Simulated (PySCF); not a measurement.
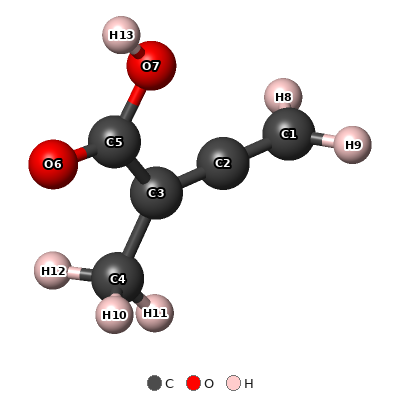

Geometry used (C₅H₆O₂, SMILES C=C=C(C)C(=O)O).

Kohn-Sham orbital energies near the frontier, PBE0/def2-SVPD, PySCF 2.14.0, at a GFN2-xTB geometry (no frequency check), isolated molecule; empty levels in grey, levels within 0.03 eV side by side.

Q: Where do the frontier orbitals lie?

A: HOMO at −7.82 eV, LUMO at −1.20 eV, 6.62 eV apart.

Q: List the levels with the atoms that carry most of them (a dash for levels above zero or within 0.03 eV of another, where shares mean little).

A:
```
orbital  energy (eV)              Löwdin shares
 LUMO+1        −0.06   C2 31 %, C1 31 %, C3 7 %
   LUMO        −1.20  C2 24 %, C5 20 %, O6 17 %
   HOMO        −7.82                          –
 HOMO−1        −7.85                          –
 HOMO−2        −8.82  O6 38 %, C2 20 %, C1 18 %
```

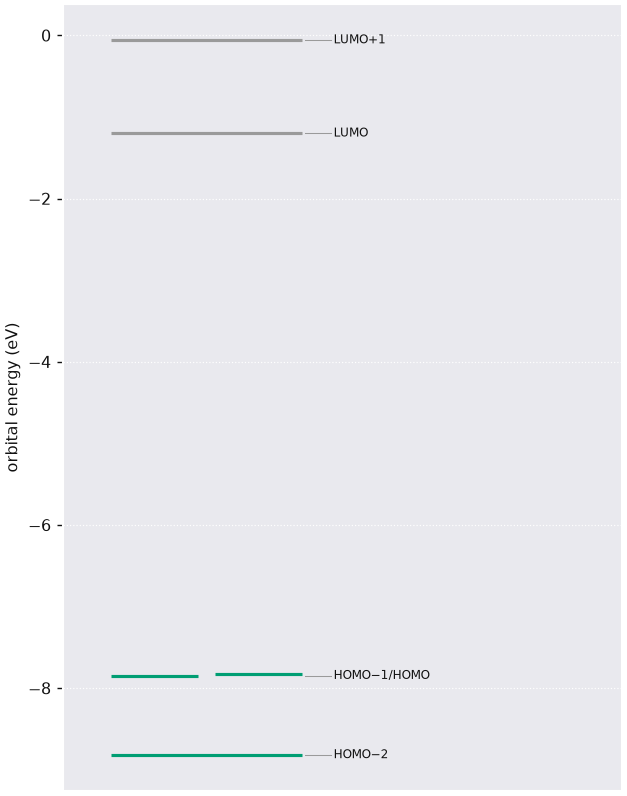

Caveats: the tight-binding geometry is rougher than a DFT one and adds to the error; one conformer of a flexible molecule; empty levels above zero depend strongly on the basis.

The TDDFT PBE0/def2-SVPD run behind this (13 atoms in its input) took 27 s (wall time) on one thread of Arm Neoverse V1, with a peak memory of 0.78 GiB. The host was shared with other jobs, which can slow a run.
